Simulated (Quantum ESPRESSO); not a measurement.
# WS₂: electron bands

A single layer of WS₂ with a hexagonal cell, 3.1 Å from its lowest to its highest nuclei; a = 3.187 Å in the plane. The plot shows bands taken from a PBE calculation by Quantum ESPRESSO (a plane-wave cutoff of 844 eV). Dots are the computed points. Zero is the top of the valence band.

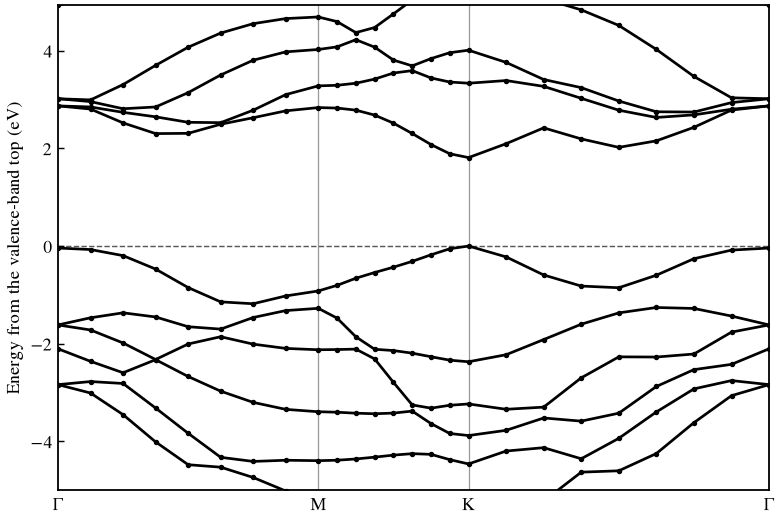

## Questions

1. Where on the path does the valence band peak?
2. Where does the lowest empty state lie?
3. Is the gap on this path direct, and how large is it?

## Answers

1. At K.
2. At K.
3. Direct, 1.81 eV.

PBE as a rule gives too small a gap, so the measured one is probably larger. Spin–orbit coupling is left out.

Wall times in the study that this comes from, which may hold more runs than are used here (Quantum ESPRESSO's pw.x, PBE, WS2, 3 atoms, cutoff 62 Ry), all on 4 MPI ranks of Arm Neoverse V1, shared host:

| run | k-mesh | wall time |
| --- | --- | --- |
| SCF | 12×12×1 | 17 s |
| bands at fixed density | – | 6.6 s |

Each time is that of one step. Some steps read the files of earlier runs, which need not all be listed here.

[This study's Quantum ESPRESSO runs used version 7.5.]
